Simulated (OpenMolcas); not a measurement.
Run report: CO, vibrational levels from the curve calculation

CO, computed with MC-PDFT (tPBE)/ANO-RCC-VDZP, DKH2 (OpenMolcas 26.06).

The geometry comes from this level: PBE0-D4/def2-TZVP.

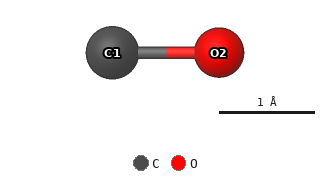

*The structure (ball-and-stick view, seen on its broad side; atoms are numbered from 1 in the order of the input).*

Bond lengths as drawn: C–O 1.12 Å.

## Input file
```
&vibrot
rovibrational
atoms
0 C 0 O
potential
1.69886 -113.04749966
1.78390 -113.14477022
1.86894 -113.20728223
1.95209 -113.24713395
2.03712 -113.26974480
2.12216 -113.27860842
2.20720 -113.27721858
2.29224 -113.26837529
2.37728 -113.25393846
2.48310 -113.23043819
2.61160 -113.19605413
2.75900 -113.15168752
3.07836 -113.05971505
3.60938 -112.95870973
4.24621 -112.88894941
5.09470 -112.83388459
6.36838 -112.79170435
Plot=1.70 6.37 0.1
grid
199
range
1.699 6.368
vibrations
3
rotations
0 3
orbital
0
```

Machine: 1 thread of Intel Xeon (Granite Rapids), 64 GiB of memory available, shared host.

Command:
```bash
export MOLCAS_MEM=1860
pymolcas step8.input > step8.log
```

## The program's output
```
--- Start Module: vibrot ---

                                              &VIBROT

                       available to each process: 1.9 GB of memory, 1 thread

 Vibration-Rotation spectrum for the CO   molecule.

 Rotational quantum number range   0  3
 Electronic angular momentum       0
 Vibrational quantum number range  0  2
 Mass of atom  12 C    21874.661835 au
 Mass of atom  16 O    29156.945699 au
 Reduced mass          12498.103786 au

 Statistics for numerical integration
 Number of steps           199
 Step length               0.006673
 Radial integration range  1.699000  6.368000 au
 logarithmic range         0.530040  1.851285

 Spectroscopic constants will be computed
 Matrix elements of operators will not be computed

 Potential read from input
       R(au)     E(au)
     1.698860 -113.047500
     1.783900 -113.144770
     1.868940 -113.207282
     1.952090 -113.247134
     2.037120 -113.269745
     2.122160 -113.278608
     2.207200 -113.277219
     2.292240 -113.268375
     2.377280 -113.253938
     2.483100 -113.230438
     2.611600 -113.196054
     2.759000 -113.151688
     3.078360 -113.059715
     3.609380 -112.958710
     4.246210 -112.888949
     5.094700 -112.833885
     6.368380 -112.791704
 A plot file of the potential will be generated
 Generating plot file:VIBPLT0

 Scaling parameter for potential:    1.000000

 extremum points
                        R(au)         Value
 Min point         2.150307   -113.279135
 Extrapolated value at infinity  -112.737158

 Eigenstates

  Vib. q.n.   Rot. q.n.    Energy
      0           0      0.005030
      1           0      0.014997
      2           0      0.024873
      0           1      0.005048
      1           1      0.015014
      2           1      0.024890
      0           2      0.005082
      1           2      0.015048
      2           2      0.024924
      0           3      0.005134
      1           3      0.015100
      2           3      0.024975

     Rotational constants for vibrational quantum number  0
     B= 1.890701E+00 cm-1     D= 5.607710E-06 cm-1
     Observed and computed term values (cm-1)
       1        3.781379E+00        3.781379E+00       -3.135766E-09
       2        1.134400E+01        1.134400E+01        1.742126E-09
       3        2.268760E+01        2.268760E+01       -3.483471E-10

     Rotational constants for vibrational quantum number  1
     B= 1.875432E+00 cm-1     D= 5.561994E-06 cm-1
     Observed and computed term values (cm-1)
       1        3.750841E+00        3.750841E+00        5.718177E-10
       2        1.125239E+01        1.125239E+01       -3.176623E-10
       3        2.250438E+01        2.250438E+01        6.361134E-11

     Rotational constants for vibrational quantum number  2
     B= 1.861077E+00 cm-1     D= 5.472966E-06 cm-1
     Observed and computed term values (cm-1)
       1        3.722133E+00        3.722133E+00        2.664362E-10
       2        1.116627E+01        1.116627E+01       -1.480185E-10
       3        2.233214E+01        2.233214E+01        2.964384E-11

     Rotational constants B(nv) and D(nv) in cm-1
       1        1.890701E+00        5.607710E-06
       2        1.875432E+00        5.561994E-06
       3        1.861077E+00        5.472966E-06

     Spectroscopic constants De= 5.648614E-06 cm-1  Betae=-6.737179E-08 cm-1
     Observed and computed D values
       0        5.607710E-06        5.614928E-06       -7.218672E-09
       1        5.561994E-06        5.547557E-06        1.443734E-08
       2        5.472966E-06        5.480185E-06       -7.218672E-09

     Spectroscopic constants Be,Alphae and Gammae
     Be= 1.898679E+00 cm-1    Alphae= 1.618425E-02 cm-1    Gammae= 4.574954E-04
     Observed and computed B values
       0        1.890701E+00        1.890701E+00       -1.731948E-14
       1        1.875432E+00        1.875432E+00       -2.819966E-14
       2        1.861077E+00        1.861077E+00       -4.529710E-14

     Vibrational constants we  = 2.216102E+03 cm-1
                           wexe=-1.675795E+01 cm-1
                           weye= 1.498844E+00 cm-1
     Observed and computed band origins
       0        1.104049E+03        1.104049E+03       -1.523404E-11
       1        3.291507E+03        3.291507E+03        3.183231E-12
       2        5.458938E+03        5.458938E+03        7.094059E-11

     Spectroscopic constants for C O

     Range of J-values used in fit  0  3
     Range of v-values used in fit  0  2

     Re(a)                 1.1379
     De(ev)               14.7480
     D0(ev)               14.6111
     we(cm-1)        2.216102E+03
     wexe(cm-1)     -1.675795E+01
     weye(cm-1)      1.498844E+00
     Be(cm-1)        1.898679E+00
     Alphae(cm-1)    1.618425E-02
     Gammae(cm-1)    4.574954E-04
     Dele(cm-1)      5.648614E-06
     Betae(cm-1)    -6.737179E-08

     Max deviation in term values is  2.08E-06 cm(-1)

     Term values(observed and computed) in cm(-1)

 J-value         0                     1                     2                     3

 v-value
     0   1104.05   1104.05     1107.83   1107.83     1115.39   1115.39     1126.74   1126.74
     1   3291.51   3291.51     3295.26   3295.26     3302.76   3302.76     3314.01   3314.01
     2   5458.94   5458.94     5462.66   5462.66     5470.10   5470.10     5481.27   5481.27

     observed G-values in cm(-1)

     v      G(v)     deltaG(v+1/2)
     0    1104.05
                       2187.46
     1    3291.51
                       2167.43
     2    5458.94
--- Stop Module: vibrot /rc=_RC_ALL_IS_WELL_ ---

.##################.
.# Happy landing! #.
.##################.

    Timing: Wall=0.11 User=0.01 System=0.01
```

## Results in brief

| quantity | value |
| --- | --- |
| outcome | converged |
| total energy | −113.279135 hartree |
| peak memory | 0.085 GiB |

The OpenMolcas run behind this (2 atoms in its input) needed 0.3 s of wall time on one thread of Intel Xeon 6975P-C (Granite Rapids). The machine was shared with other jobs, which can slow a run.
